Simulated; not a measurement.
# 2H-MoOS monolayer: electron bands

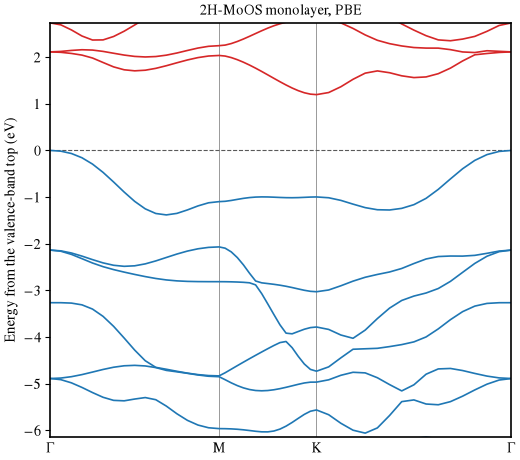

2H-MoOS monolayer, a = 2.981 Å in the plane. The bands below were taken from a PBE calculation by the program (a plane-wave cutoff of 420 eV and 18 × 18 × 1 k-points). Zero is the top of the valence band.

On the lines shown, the highest filled state is at Γ, the lowest empty one at K. The gap between them is 1.20 eV and indirect; the smallest vertical gap is 2.11 eV, at Γ. The uppermost valence band stands alone and spans 1.4 eV. PBE as a rule gives too small a gap, so the measured one is probably larger. Spin–orbit coupling isn't included.

| point | highest filled (eV) | lowest empty (eV) | difference (eV) |
| --- | --- | --- | --- |
| Γ | 0.00 | 2.11 | 2.11 |
| M | −1.10 | 2.04 | 3.13 |
| K | −1.00 | 1.20 | 2.19 |

The run (SCF, bands and DOS, PBE-D3(BJ), MoSO, 3 atoms, k-mesh 18×18×1, cutoff 420 eV) took 14 s on 2 threads of Arm Neoverse V1, shared host.
